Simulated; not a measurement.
The plutonium ion Pu³⁶⁺ in the configuration [Kr] 4d10 4f12 (high spin). Method: scalar-relativistic Kohn-Sham, PBE, spin-polarised, spherical densities, point nucleus; computed with the in-house radial solver.

```
Z 94
configuration [Kr] 4d10 4f12 5s0 5p0 5d0
relativity scalar-relativistic
functional pbe,pbe
spin polarised
nucleus point
c 137.035999084
```

Wanted: the number of electrons inside radius r (solid) and the radial density 4πr²ρ (dashed).

The count levels off at 58 electrons. Half of them lie within 0.195 bohr, 90 % within 0.421 bohr and 99 % within 0.607 bohr. The radial density has minima at 0.0168, 0.0732 and 0.209 bohr, where the count stands at 1.8, 10.9 and 30.5; these part the shells that the density resolves.

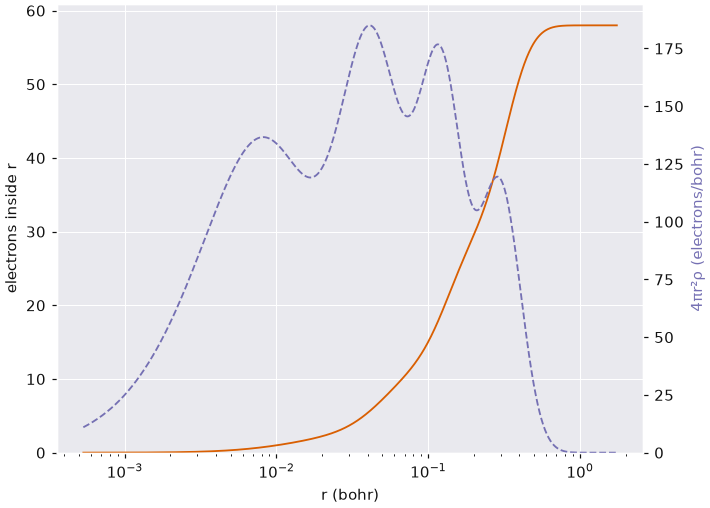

Run time: the run behind this took 0.27 s on one thread (processor not recorded).
